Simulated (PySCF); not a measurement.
# Cl4OW (SMILES [O]=[W-]([Cl])([Cl])([Cl])[Cl]) (charge −1, doublet): what the fields show

```yaml
atoms:
  - { symbol: O, position_ang: [-0.7434, -0.7185, -1.5210] }
  - { symbol: W, position_ang: [-0.0572, -0.0625, -0.1337] }
  - { symbol: Cl, position_ang: [1.5408, -1.6497, 0.5925] }
  - { symbol: Cl, position_ang: [-1.3798, -0.8313, 1.6782] }
  - { symbol: Cl, position_ang: [-1.1454, 2.0157, 0.1923] }
  - { symbol: Cl, position_ang: [1.8077, 1.2164, -0.8529] }
```

Geometry: PBE0-D3(BJ)/def2-SVP.

Computed with PBE0/pcH-2 W:dyall-v3z, SCF density, gas phase, X2C in PySCF.

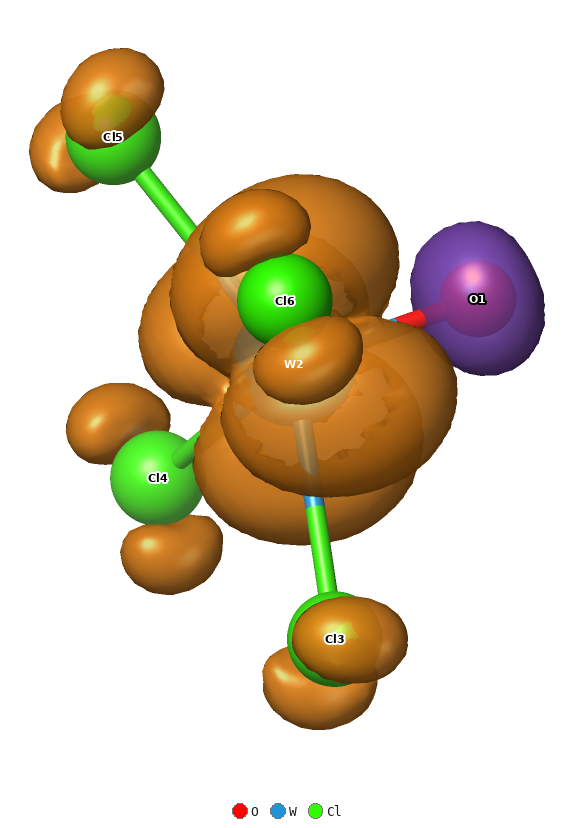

Figure 1. Isosurfaces of the spin density at +0.02 (orange) and −0.02 e/Å³ (purple), seen at an oblique angle.

> Describe the spin distribution.

The unpaired spin (1 electron) lies mostly on W2 (about 0.8), in electrons by Hirshfeld's partition, with opposite, polarisation-induced spin on O1.

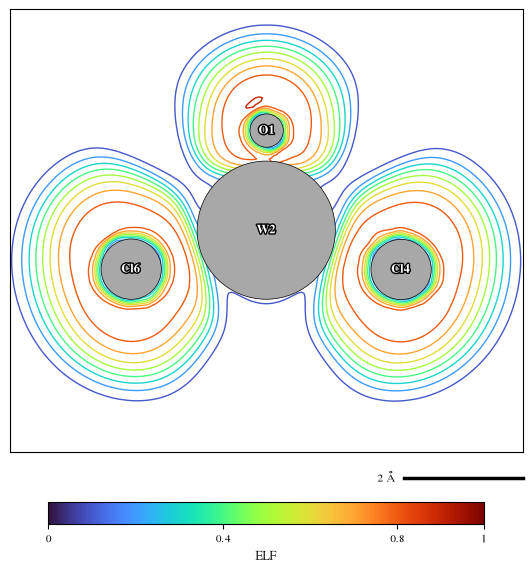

Figure 2. ELF on the plane of atoms O1, W2 and Cl6. Grey discs cover the atomic cores.

> What do the fields say about this system?

- The section cuts through O, W and Cl sites.
- W–O (1.68 Å): the ELF peaks at about 0.80 in the valence shell of O, 0.5 Å from its nucleus, and drops to about 0.35 between the two atoms.
- W–Cl (2.37 Å): the ELF peaks at about 0.85 in the valence shell of Cl, 0.8 Å from its nucleus, and is about 0.40 at the midpoint.

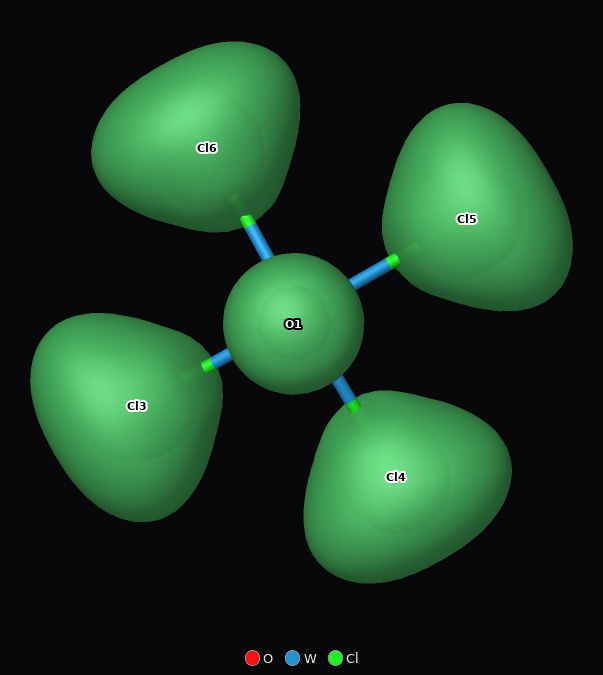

Figure 3. Isosurface of the electron localisation function at 0.75 (green), seen across its widest extent. Only the valence region is drawn (cores and ρ < 0.01 e/Å³ removed).

> Where are the electrons localised?

The surface consists of four regions wrapped around Cl (the valence shell of each) and one region wrapped around O (its valence shell).

Cost: the PySCF run behind this (6 atoms in its input) took 34 min on 2 threads of Arm Neoverse V2, with a peak memory of 3.8 GiB. The host was shared, so the time is rough.
